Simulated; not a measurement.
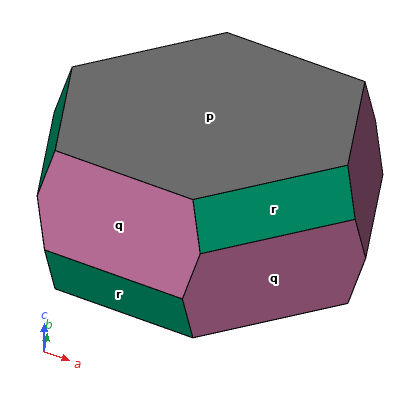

The shape was computed with the Donnay–Harker form of the Bravais–Friedel law: planes with larger spacing d grow more slowly and so show as larger faces; centring, glide planes and screw axes halve or divide d. Faces of one form share a colour. Cell of KAcTe2: space group R-3m (No. 166), a = 4.851 Å, b = 4.851 Å, c = 24.749 Å, α = 90.00°, β = 90.00°, γ = 120.00°. Origin: the geometry relaxed at fixed volume with the program, DFT PBE, scalar-relativistic, plane waves, PAW; the starting structure was generated, so it need not be a known form of this composition. Forms under 0.4 % of the area are left out.

Question: Index the forms that can be seen.

Answer: grey (p): {003} (d = 8.25 Å, 46 % of the area); pink (q): {101} (d = 4.14 Å, 37 % of the area); teal (r): {012} (d = 3.98 Å, 17 % of the area).

Cost: the PBE fixed-volume relaxation behind this (4 atoms in its input) took 72 s (wall time) on 2 threads (processor not recorded). The program was a development build.
